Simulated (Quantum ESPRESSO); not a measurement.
# Zone-centre vibrations of YP

YP (space group F4̄3m, No. 216); a = 6.223 Å. Zone-centre modes computed with PBEsol in Quantum ESPRESSO (a plane-wave cutoff of 980 eV and 6 × 6 × 6 k-points), at the computed lattice constants. Each line is drawn with a width of 6 cm⁻¹, chosen for the plot; the lines are those of transverse modes, and the longitudinal ones of polar modes lie higher.

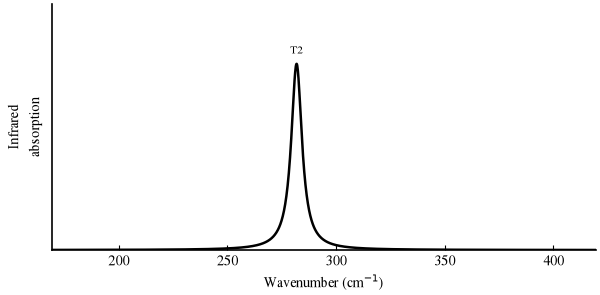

With two atoms in the primitive cell there are 3 optical modes. The two transverse ones lie at 281.8 cm⁻¹; the longitudinal one is lifted by its electric field.

This is a hypothetical crystal: its structure was drawn up for calculations, not measured.

Measured cost of this study's runs, whether or not they are used above (PBEsol, YP, 2 atoms, k-mesh 6×6×6, cutoff 72 Ry), on shared hosts:

| program | run | hardware | wall time |
| --- | --- | --- | --- |
| Quantum ESPRESSO's pw.x | SCF | 4 MPI ranks of Arm Neoverse N1 | 14 s |
| Quantum ESPRESSO's ph.x | phonons by linear response | 4 MPI ranks of Arm Neoverse N1 | 3 min |
| Quantum ESPRESSO's dynmat.x | zone-centre modes, IR and Raman | 1 thread of Arm Neoverse N1 | 0.49 s |

Each time is that of one step. Some steps read the files of earlier runs, which need not all be listed here.

[This study's Quantum ESPRESSO runs used version 7.5.]
